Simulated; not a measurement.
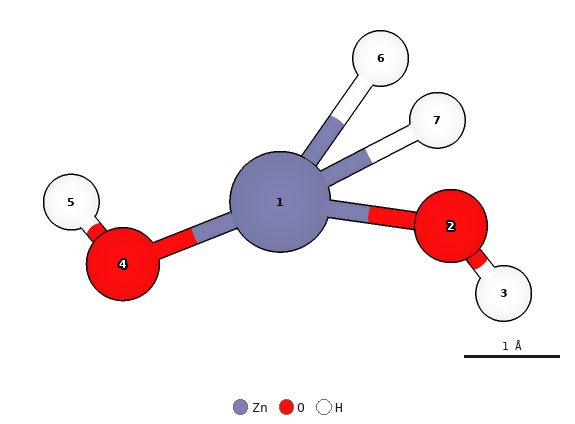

The structure as given in the input (ball-and-stick view, seen at a tilt; atoms are numbered from 1 in the order of the input). Sticks mark near contacts. Bond lengths as drawn: H–O 0.98 Å, H–Zn 1.86 to 1.90 Å and O–Zn 1.80 to 1.95 Å.

## Run report: ZnH₄O₂, molecular dynamics (part 1 of 5)

The run: molecular dynamics of ZnH₄O₂. Method and program: RKS PBE/def2-SVP.

It belongs to a series of runs on one base structure; here: dynamics from the highest image of the converged band. Figures and captions count atoms from 1; the log counts them from 0 in places.

### Output
```
Engine: dft, aarch64-unknown-linux-gnu
Functional definition: PBE
  parameter kappa = 0.804
  parameter beta = 0.06672455060314922
  exchange = pbe_x(kappa = kappa, mu = beta*pi^2/3)
  correlation = pbe_c(beta = beta)
876 factors; their error is unknown
mean field evaluation 1: about -52541.5850 eV, gradient 9.2e1 eV
mean field evaluation 2: about -52411.8770 eV, gradient 2.4e2 eV
mean field evaluation 4: about -52553.6756 eV, gradient 3.6e1 eV
mean field evaluation 8: about -52555.9923 eV, gradient 1.3e-1 eV
mean field evaluation 16: about -52555.9549 eV, gradient 8.9e-5 eV
mean field -52555.95494049 eV, -1931.3957203574 hartree, gradient 2.4e-5 eV, S^2 0.000000; 0 other end points of the search recorded, 0 dependent functions left out
the calculation of the forces begins
reference -52555.95498660 eV, -1931.3957220519 hartree; 25, 25 occupied and 54, 54 virtual orbitals, 876 factors
md step     0: t =     0.00 fs  T =   100.0 K  F+E_penalty+E_count = -52555.95494049 eV  E_kin = 0.064630 eV  conserved = -52555.89031049 eV  (26 SCF iters)
these checks for a lower state are left out or cut short: starts, cluster_reference, orbital_swaps, neighbouring_geometries, increment
876 factors; their error is unknown
mean field -52555.95429876 eV, -1931.3956967740 hartree, gradient 6.8e-6 eV, S^2 0.000000; 0 other end points of the search recorded, 0 dependent functions left out
the calculation of the forces begins
reference -52555.95434484 eV, -1931.3956984677 hartree; 25, 25 occupied and 54, 54 virtual orbitals, 876 factors
md step     1: t =     0.50 fs  T =    99.0 K  F+E_penalty+E_count = -52555.95429876 eV  E_kin = 0.064005 eV  conserved = -52555.89029410 eV  (30 SCF iters)
[... from here on the SCF iterations and repeated set-up lines of each step are left out, up to the last step ...]
md step     2: t =     1.00 fs  T =    95.5 K  F+E_penalty+E_count = -52555.95200857 eV  E_kin = 0.061745 eV  conserved = -52555.89026337 eV  (30 SCF iters)
md step     3: t =     1.50 fs  T =    90.2 K  F+E_penalty+E_count = -52555.94852536 eV  E_kin = 0.058298 eV  conserved = -52555.89022736 eV  (31 SCF iters)
md step     4: t =     2.00 fs  T =    83.9 K  F+E_penalty+E_count = -52555.94439455 eV  E_kin = 0.054199 eV  conserved = -52555.89019596 eV  (31 SCF iters)
md step     5: t =     2.50 fs  T =    77.2 K  F+E_penalty+E_count = -52555.94009854 eV  E_kin = 0.049923 eV  conserved = -52555.89017544 eV  (31 SCF iters)
md step     6: t =     3.00 fs  T =    70.9 K  F+E_penalty+E_count = -52555.93595852 eV  E_kin = 0.045792 eV  conserved = -52555.89016617 eV  (31 SCF iters)
md step     7: t =     3.50 fs  T =    64.9 K  F+E_penalty+E_count = -52555.93212698 eV  E_kin = 0.041964 eV  conserved = -52555.89016328 eV  (31 SCF iters)
md step     8: t =     4.00 fs  T =    59.6 K  F+E_penalty+E_count = -52555.92865960 eV  E_kin = 0.038499 eV  conserved = -52555.89016012 eV  (31 SCF iters)
md step     9: t =     4.50 fs  T =    54.9 K  F+E_penalty+E_count = -52555.92561596 eV  E_kin = 0.035464 eV  conserved = -52555.89015209 eV  (31 SCF iters)
md step    10: t =     5.00 fs  T =    51.0 K  F+E_penalty+E_count = -52555.92312917 eV  E_kin = 0.032990 eV  conserved = -52555.89013902 eV  (31 SCF iters)
md step    11: t =     5.50 fs  T =    48.4 K  F+E_penalty+E_count = -52555.92140816 eV  E_kin = 0.031283 eV  conserved = -52555.89012501 eV  (30 SCF iters)
md step    12: t =     6.00 fs  T =    47.3 K  F+E_penalty+E_count = -52555.92067418 eV  E_kin = 0.030557 eV  conserved = -52555.89011675 eV  (31 SCF iters)
md step    13: t =     6.50 fs  T =    47.9 K  F+E_penalty+E_count = -52555.92106120 eV  E_kin = 0.030942 eV  conserved = -52555.89011912 eV  (31 SCF iters)
md step    14: t =     7.00 fs  T =    50.1 K  F+E_penalty+E_count = -52555.92253053 eV  E_kin = 0.032395 eV  conserved = -52555.89013505 eV  (31 SCF iters)
md step    15: t =     7.50 fs  T =    53.6 K  F+E_penalty+E_count = -52555.92483005 eV  E_kin = 0.034667 eV  conserved = -52555.89016281 eV  (31 SCF iters)
md step    16: t =     8.00 fs  T =    57.8 K  F+E_penalty+E_count = -52555.92752304 eV  E_kin = 0.037326 eV  conserved = -52555.89019669 eV  (31 SCF iters)
md step    17: t =     8.50 fs  T =    61.7 K  F+E_penalty+E_count = -52555.93007964 eV  E_kin = 0.039851 eV  conserved = -52555.89022871 eV  (27 SCF iters)
md step    18: t =     9.00 fs  T =    64.6 K  F+E_penalty+E_count = -52555.93200329 eV  E_kin = 0.041752 eV  conserved = -52555.89025141 eV  (31 SCF iters)
md step    19: t =     9.50 fs  T =    66.1 K  F+E_penalty+E_count = -52555.93294927 eV  E_kin = 0.042689 eV  conserved = -52555.89026054 eV  (31 SCF iters)
md step    20: t =    10.00 fs  T =    65.8 K  F+E_penalty+E_count = -52555.93279174 eV  E_kin = 0.042536 eV  conserved = -52555.89025612 eV  (31 SCF iters)
md step    21: t =    10.50 fs  T =    64.0 K  F+E_penalty+E_count = -52555.93161779 eV  E_kin = 0.041375 eV  conserved = -52555.89024296 eV  (31 SCF iters)
md step    22: t =    11.00 fs  T =    61.0 K  F+E_penalty+E_count = -52555.92965468 eV  E_kin = 0.039428 eV  conserved = -52555.89022704 eV  (30 SCF iters)
md step    23: t =    11.50 fs  T =    57.2 K  F+E_penalty+E_count = -52555.92717623 eV  E_kin = 0.036964 eV  conserved = -52555.89021236 eV  (30 SCF iters)
md step    24: t =    12.00 fs  T =    53.0 K  F+E_penalty+E_count = -52555.92443907 eV  E_kin = 0.034240 eV  conserved = -52555.89019895 eV  (30 SCF iters)
md step    25: t =    12.50 fs  T =    48.7 K  F+E_penalty+E_count = -52555.92167850 eV  E_kin = 0.031495 eV  conserved = -52555.89018391 eV  (30 SCF iters)
md step    26: t =    13.00 fs  T =    44.8 K  F+E_penalty+E_count = -52555.91914991 eV  E_kin = 0.028985 eV  conserved = -52555.89016451 eV  (30 SCF iters)
md step    27: t =    13.50 fs  T =    41.8 K  F+E_penalty+E_count = -52555.91716866 eV  E_kin = 0.027027 eV  conserved = -52555.89014137 eV  (30 SCF iters)
md step    28: t =    14.00 fs  T =    40.2 K  F+E_penalty+E_count = -52555.91610117 eV  E_kin = 0.025982 eV  conserved = -52555.89011934 eV  (30 SCF iters)
md step    29: t =    14.50 fs  T =    40.5 K  F+E_penalty+E_count = -52555.91629207 eV  E_kin = 0.026186 eV  conserved = -52555.89010568 eV  (30 SCF iters)
md step    30: t =    15.00 fs  T =    43.1 K  F+E_penalty+E_count = -52555.91795354 eV  E_kin = 0.027847 eV  conserved = -52555.89010676 eV  (30 SCF iters)
md step    31: t =    15.50 fs  T =    47.9 K  F+E_penalty+E_count = -52555.92106709 eV  E_kin = 0.030942 eV  conserved = -52555.89012500 eV  (30 SCF iters)
md step    32: t =    16.00 fs  T =    54.4 K  F+E_penalty+E_count = -52555.92534505 eV  E_kin = 0.035188 eV  conserved = -52555.89015747 eV  (30 SCF iters)
md step    33: t =    16.50 fs  T =    62.0 K  F+E_penalty+E_count = -52555.93027501 eV  E_kin = 0.040079 eV  conserved = -52555.89019643 eV  (30 SCF iters)
md step    34: t =    17.00 fs  T =    69.6 K  F+E_penalty+E_count = -52555.93524001 eV  E_kin = 0.045009 eV  conserved = -52555.89023147 eV  (30 SCF iters)
md step    35: t =    17.50 fs  T =    76.5 K  F+E_penalty+E_count = -52555.93968233 eV  E_kin = 0.049430 eV  conserved = -52555.89025215 eV  (26 SCF iters)
md step    36: t =    18.00 fs  T =    82.0 K  F+E_penalty+E_count = -52555.94326580 eV  E_kin = 0.053014 eV  conserved = -52555.89025165 eV  (30 SCF iters)
md step    37: t =    18.50 fs  T =    86.3 K  F+E_penalty+E_count = -52555.94598611 eV  E_kin = 0.055757 eV  conserved = -52555.89022884 eV  (30 SCF iters)
md step    38: t =    19.00 fs  T =    89.7 K  F+E_penalty+E_count = -52555.94819247 eV  E_kin = 0.058004 eV  conserved = -52555.89018852 eV  (29 SCF iters)
md step    39: t =    19.50 fs  T =    93.4 K  F+E_penalty+E_count = -52555.95051042 eV  E_kin = 0.060370 eV  conserved = -52555.89014054 eV  (29 SCF iters)
md step    40: t =    20.00 fs  T =    98.4 K  F+E_penalty+E_count = -52555.95368797 eV  E_kin = 0.063592 eV  conserved = -52555.89009609 eV  (29 SCF iters)
md step    41: t =    20.50 fs  T =   105.8 K  F+E_penalty+E_count = -52555.95842138 eV  E_kin = 0.068358 eV  conserved = -52555.89006375 eV  (29 SCF iters)
md step    42: t =    21.00 fs  T =   116.3 K  F+E_penalty+E_count = -52555.96522132 eV  E_kin = 0.075174 eV  conserved = -52555.89004734 eV  (29 SCF iters)
md step    43: t =    21.50 fs  T =   130.4 K  F+E_penalty+E_count = -52555.97435266 eV  E_kin = 0.084306 eV  conserved = -52555.89004698 eV  (28 SCF iters)
md step    44: t =    22.00 fs  T =   148.2 K  F+E_penalty+E_count = -52555.98583368 eV  E_kin = 0.095771 eV  conserved = -52555.89006271 eV  (29 SCF iters)
md step    45: t =    22.50 fs  T =   169.2 K  F+E_penalty+E_count = -52555.99944280 eV  E_kin = 0.109345 eV  conserved = -52555.89009767 eV  (29 SCF iters)
md step    46: t =    23.00 fs  T =   192.7 K  F+E_penalty+E_count = -52556.01468414 eV  E_kin = 0.124526 eV  conserved = -52555.89015851 eV  (29 SCF iters)
md step    47: t =    23.50 fs  T =   217.3 K  F+E_penalty+E_count = -52556.03070898 eV  E_kin = 0.140459 eV  conserved = -52555.89025043 eV  (29 SCF iters)
md step    48: t =    24.00 fs  T =   241.2 K  F+E_penalty+E_count = -52556.04626791 eV  E_kin = 0.155901 eV  conserved = -52555.89036718 eV  (29 SCF iters)
md step    49: t =    24.50 fs  T =   262.0 K  F+E_penalty+E_count = -52556.05984071 eV  E_kin = 0.169361 eV  conserved = -52555.89047947 eV  (29 SCF iters)
md step    50: t =    25.00 fs  T =   277.8 K  F+E_penalty+E_count = -52556.07010149 eV  E_kin = 0.179569 eV  conserved = -52555.89053205 eV  (29 SCF iters)
md step    51: t =    25.50 fs  T =   288.2 K  F+E_penalty+E_count = -52556.07673236 eV  E_kin = 0.186267 eV  conserved = -52555.89046487 eV  (29 SCF iters)
md step    52: t =    26.00 fs  T =   295.5 K  F+E_penalty+E_count = -52556.08123796 eV  E_kin = 0.190973 eV  conserved = -52555.89026512 eV  (29 SCF iters)
md step    53: t =    26.50 fs  T =   304.8 K  F+E_penalty+E_count = -52556.08700095 eV  E_kin = 0.196983 eV  conserved = -52555.89001786 eV  (26 SCF iters)
md step    54: t =    27.00 fs  T =   321.9 K  F+E_penalty+E_count = -52556.09791371 eV  E_kin = 0.208030 eV  conserved = -52555.88988405 eV  (29 SCF iters)
md step    55: t =    27.50 fs  T =   349.7 K  F+E_penalty+E_count = -52556.11599841 eV  E_kin = 0.226019 eV  conserved = -52555.88997961 eV  (29 SCF iters)
md step    56: t =    28.00 fs  T =   386.0 K  F+E_penalty+E_count = -52556.13976493 eV  E_kin = 0.249503 eV  conserved = -52555.89026214 eV  (29 SCF iters)
md step    57: t =    28.50 fs  T =   424.4 K  F+E_penalty+E_count = -52556.16486651 eV  E_kin = 0.274304 eV  conserved = -52555.89056218 eV  (29 SCF iters)
md step    58: t =    29.00 fs  T =   457.8 K  F+E_penalty+E_count = -52556.18660973 eV  E_kin = 0.295887 eV  conserved = -52555.89072279 eV  (29 SCF iters)
md step    59: t =    29.50 fs  T =   482.2 K  F+E_penalty+E_count = -52556.20234526 eV  E_kin = 0.311650 eV  conserved = -52555.89069478 eV  (29 SCF iters)
md step    60: t =    30.00 fs  T =   497.9 K  F+E_penalty+E_count = -52556.21231333 eV  E_kin = 0.321788 eV  conserved = -52555.89052517 eV  (29 SCF iters)
md step    61: t =    30.50 fs  T =   508.6 K  F+E_penalty+E_count = -52556.21901285 eV  E_kin = 0.328715 eV  conserved = -52555.89029782 eV  (29 SCF iters)
md step    62: t =    31.00 fs  T =   519.6 K  F+E_penalty+E_count = -52556.22593002 eV  E_kin = 0.335840 eV  conserved = -52555.89009019 eV  (29 SCF iters)
md step    63: t =    31.50 fs  T =   535.9 K  F+E_penalty+E_count = -52556.23629879 eV  E_kin = 0.346338 eV  conserved = -52555.88996121 eV  (29 SCF iters)
md step    64: t =    32.00 fs  T =   560.4 K  F+E_penalty+E_count = -52556.25213056 eV  E_kin = 0.362176 eV  conserved = -52555.88995437 eV  (28 SCF iters)
md step    65: t =    32.50 fs  T =   593.3 K  F+E_penalty+E_count = -52556.27351804 eV  E_kin = 0.383422 eV  conserved = -52555.89009554 eV  (29 SCF iters)
md step    66: t =    33.00 fs  T =   631.1 K  F+E_penalty+E_count = -52556.29827101 eV  E_kin = 0.407895 eV  conserved = -52555.89037619 eV  (29 SCF iters)
md step    67: t =    33.50 fs  T =   667.5 K  F+E_penalty+E_count = -52556.32215166 eV  E_kin = 0.431430 eV  conserved = -52555.89072187 eV  (29 SCF iters)
md step    68: t =    34.00 fs  T =   695.0 K  F+E_penalty+E_count = -52556.34015242 eV  E_kin = 0.449181 eV  conserved = -52555.89097154 eV  (28 SCF iters)
md step    69: t =    34.50 fs  T =   708.8 K  F+E_penalty+E_count = -52556.34902138 eV  E_kin = 0.458098 eV  conserved = -52555.89092373 eV  (29 SCF iters)
md step    70: t =    35.00 fs  T =   711.2 K  F+E_penalty+E_count = -52556.35016539 eV  E_kin = 0.459662 eV  conserved = -52555.89050362 eV  (28 SCF iters)
md step    71: t =    35.50 fs  T =   712.5 K  F+E_penalty+E_count = -52556.35042738 eV  E_kin = 0.460478 eV  conserved = -52555.88994946 eV  (29 SCF iters)
md step    72: t =    36.00 fs  T =   725.0 K  F+E_penalty+E_count = -52556.35828807 eV  E_kin = 0.468570 eV  conserved = -52555.88971781 eV  (26 SCF iters)
md step    73: t =    36.50 fs  T =   753.7 K  F+E_penalty+E_count = -52556.37718509 eV  E_kin = 0.487148 eV  conserved = -52555.89003696 eV  (29 SCF iters)
md step    74: t =    37.00 fs  T =   791.7 K  F+E_penalty+E_count = -52556.40229509 eV  E_kin = 0.511661 eV  conserved = -52555.89063374 eV  (29 SCF iters)
md step    75: t =    37.50 fs  T =   825.3 K  F+E_penalty+E_count = -52556.42446622 eV  E_kin = 0.533423 eV  conserved = -52555.89104332 eV  (29 SCF iters)
md step    76: t =    38.00 fs  T =   844.9 K  F+E_penalty+E_count = -52556.43707898 eV  E_kin = 0.546032 eV  conserved = -52555.89104676 eV  (28 SCF iters)
md step    77: t =    38.50 fs  T =   849.2 K  F+E_penalty+E_count = -52556.43958022 eV  E_kin = 0.548841 eV  conserved = -52555.89073914 eV  (28 SCF iters)
md step    78: t =    39.00 fs  T =   844.8 K  F+E_penalty+E_count = -52556.43635483 eV  E_kin = 0.546018 eV  conserved = -52555.89033668 eV  (28 SCF iters)
md step    79: t =    39.50 fs  T =   840.9 K  F+E_penalty+E_count = -52556.43350766 eV  E_kin = 0.543488 eV  conserved = -52555.89001950 eV  (28 SCF iters)
md step    80: t =    40.00 fs  T =   844.9 K  F+E_penalty+E_count = -52556.43597687 eV  E_kin = 0.546087 eV  conserved = -52555.88988951 eV  (28 SCF iters)
md step    81: t =    40.50 fs  T =   860.0 K  F+E_penalty+E_count = -52556.44580431 eV  E_kin = 0.555819 eV  conserved = -52555.88998548 eV  (28 SCF iters)
md step    82: t =    41.00 fs  T =   883.8 K  F+E_penalty+E_count = -52556.46147139 eV  E_kin = 0.571179 eV  conserved = -52555.89029252 eV  (27 SCF iters)
md step    83: t =    41.50 fs  T =   909.0 K  F+E_penalty+E_count = -52556.47820073 eV  E_kin = 0.587477 eV  conserved = -52555.89072369 eV  (27 SCF iters)
md step    84: t =    42.00 fs  T =   925.9 K  F+E_penalty+E_count = -52556.48947546 eV  E_kin = 0.598384 eV  conserved = -52555.89109152 eV  (27 SCF iters)
md step    85: t =    42.50 fs  T =   926.7 K  F+E_penalty+E_count = -52556.49007261 eV  E_kin = 0.598934 eV  conserved = -52555.89113859 eV  (26 SCF iters)
md step    86: t =    43.00 fs  T =   911.7 K  F+E_penalty+E_count = -52556.47991709 eV  E_kin = 0.589204 eV  conserved = -52555.89071351 eV  (26 SCF iters)
md step    87: t =    43.50 fs  T =   891.2 K  F+E_penalty+E_count = -52556.46598909 eV  E_kin = 0.575956 eV  conserved = -52555.89003263 eV  (28 SCF iters)
md step    88: t =    44.00 fs  T =   880.5 K  F+E_penalty+E_count = -52556.45871936 eV  E_kin = 0.569063 eV  conserved = -52555.88965682 eV  (28 SCF iters)
md step    89: t =    44.50 fs  T =   887.8 K  F+E_penalty+E_count = -52556.46371212 eV  E_kin = 0.573758 eV  conserved = -52555.88995397 eV  (28 SCF iters)
md step    90: t =    45.00 fs  T =   906.5 K  F+E_penalty+E_count = -52556.47652368 eV  E_kin = 0.585872 eV  conserved = -52555.89065121 eV  (28 SCF iters)
md step    91: t =    45.50 fs  T =   921.3 K  F+E_penalty+E_count = -52556.48656700 eV  E_kin = 0.595409 eV  conserved = -52555.89115768 eV  (26 SCF iters)
md step    92: t =    46.00 fs  T =   920.0 K  F+E_penalty+E_count = -52556.48575151 eV  E_kin = 0.594584 eV  conserved = -52555.89116726 eV  (28 SCF iters)
md step    93: t =    46.50 fs  T =   901.4 K  F+E_penalty+E_count = -52556.47335938 eV  E_kin = 0.582571 eV  conserved = -52555.89078854 eV  (28 SCF iters)
md step    94: t =    47.00 fs  T =   873.4 K  F+E_penalty+E_count = -52556.45480903 eV  E_kin = 0.564511 eV  conserved = -52555.89029834 eV  (28 SCF iters)
md step    95: t =    47.50 fs  T =   847.3 K  F+E_penalty+E_count = -52556.43754606 eV  E_kin = 0.547618 eV  conserved = -52555.88992797 eV  (28 SCF iters)
md step    96: t =    48.00 fs  T =   831.7 K  F+E_penalty+E_count = -52556.42734769 eV  E_kin = 0.537547 eV  conserved = -52555.88980056 eV  (28 SCF iters)
md step    97: t =    48.50 fs  T =   829.8 K  F+E_penalty+E_count = -52556.42623119 eV  E_kin = 0.536283 eV  conserved = -52555.88994776 eV  (28 SCF iters)
md step    98: t =    49.00 fs  T =   837.9 K  F+E_penalty+E_count = -52556.43188521 eV  E_kin = 0.541559 eV  conserved = -52555.89032621 eV  (28 SCF iters)
md step    99: t =    49.50 fs  T =   847.3 K  F+E_penalty+E_count = -52556.43842820 eV  E_kin = 0.547623 eV  conserved = -52555.89080507 eV  (28 SCF iters)
md step   100: t =    50.00 fs  T =   847.1 K  F+E_penalty+E_count = -52556.43863125 eV  E_kin = 0.547482 eV  conserved = -52555.89114900 eV  (27 SCF iters)
md step   101: t =    50.50 fs  T =   830.3 K  F+E_penalty+E_count = -52556.42767829 eV  E_kin = 0.536597 eV  conserved = -52555.89108122 eV  (27 SCF iters)
md step   102: t =    51.00 fs  T =   799.5 K  F+E_penalty+E_count = -52556.40724921 eV  E_kin = 0.516741 eV  conserved = -52555.89050776 eV  (28 SCF iters)
md step   103: t =    51.50 fs  T =   768.6 K  F+E_penalty+E_count = -52556.38649168 eV  E_kin = 0.496717 eV  conserved = -52555.88977447 eV  (24 SCF iters)
md step   104: t =    52.00 fs  T =   753.6 K  F+E_penalty+E_count = -52556.37653586 eV  E_kin = 0.487026 eV  conserved = -52555.88950937 eV  (25 SCF iters)
md step   105: t =    52.50 fs  T =   760.3 K  F+E_penalty+E_count = -52556.38132865 eV  E_kin = 0.491361 eV  conserved = -52555.88996812 eV  (28 SCF iters)
md step   106: t =    53.00 fs  T =   778.7 K  F+E_penalty+E_count = -52556.39401295 eV  E_kin = 0.503297 eV  conserved = -52555.89071566 eV  (26 SCF iters)
md step   107: t =    53.50 fs  T =   792.2 K  F+E_penalty+E_count = -52556.40314150 eV  E_kin = 0.511997 eV  conserved = -52555.89114448 eV  (27 SCF iters)
md step   108: t =    54.00 fs  T =   790.1 K  F+E_penalty+E_count = -52556.40168227 eV  E_kin = 0.510639 eV  conserved = -52555.89104306 eV  (27 SCF iters)
md step   109: t =    54.50 fs  T =   773.6 K  F+E_penalty+E_count = -52556.39059298 eV  E_kin = 0.499998 eV  conserved = -52555.89059515 eV  (27 SCF iters)
md step   110: t =    55.00 fs  T =   752.5 K  F+E_penalty+E_count = -52556.37641403 eV  E_kin = 0.486320 eV  conserved = -52555.89009390 eV  (27 SCF iters)
md step   111: t =    55.50 fs  T =   738.1 K  F+E_penalty+E_count = -52556.36681644 eV  E_kin = 0.477057 eV  conserved = -52555.88975934 eV  (25 SCF iters)
md step   112: t =    56.00 fs  T =   738.6 K  F+E_penalty+E_count = -52556.36702778 eV  E_kin = 0.477325 eV  conserved = -52555.88970250 eV  (27 SCF iters)
md step   113: t =    56.50 fs  T =   755.1 K  F+E_penalty+E_count = -52556.37793854 eV  E_kin = 0.487996 eV  conserved = -52555.88994245 eV  (26 SCF iters)
md step   114: t =    57.00 fs  T =   781.9 K  F+E_penalty+E_count = -52556.39577644 eV  E_kin = 0.505367 eV  conserved = -52555.89040936 eV  (27 SCF iters)
md step   115: t =    57.50 fs  T =   808.3 K  F+E_penalty+E_count = -52556.41332382 eV  E_kin = 0.522400 eV  conserved = -52555.89092432 eV  (27 SCF iters)
md step   116: t =    58.00 fs  T =   822.7 K  F+E_penalty+E_count = -52556.42288604 eV  E_kin = 0.531683 eV  conserved = -52555.89120343 eV  (27 SCF iters)
md step   117: t =    58.50 fs  T =   819.7 K  F+E_penalty+E_count = -52556.42072167 eV  E_kin = 0.529740 eV  conserved = -52555.89098132 eV  (27 SCF iters)
```

The PBE/def2-SVP dynamics run behind this (7 atoms in its input) needed 3.5 min on 2 threads of Arm Neoverse V1, with a peak memory of 0.16 GiB. Launch command: `dft run input.yaml --threads 2 --pin off --max-ram 3072MiB --backend cpu --events-out ev --progress --plain --runs-dir out`. The host was shared, so the time is rough. The program was a development build.
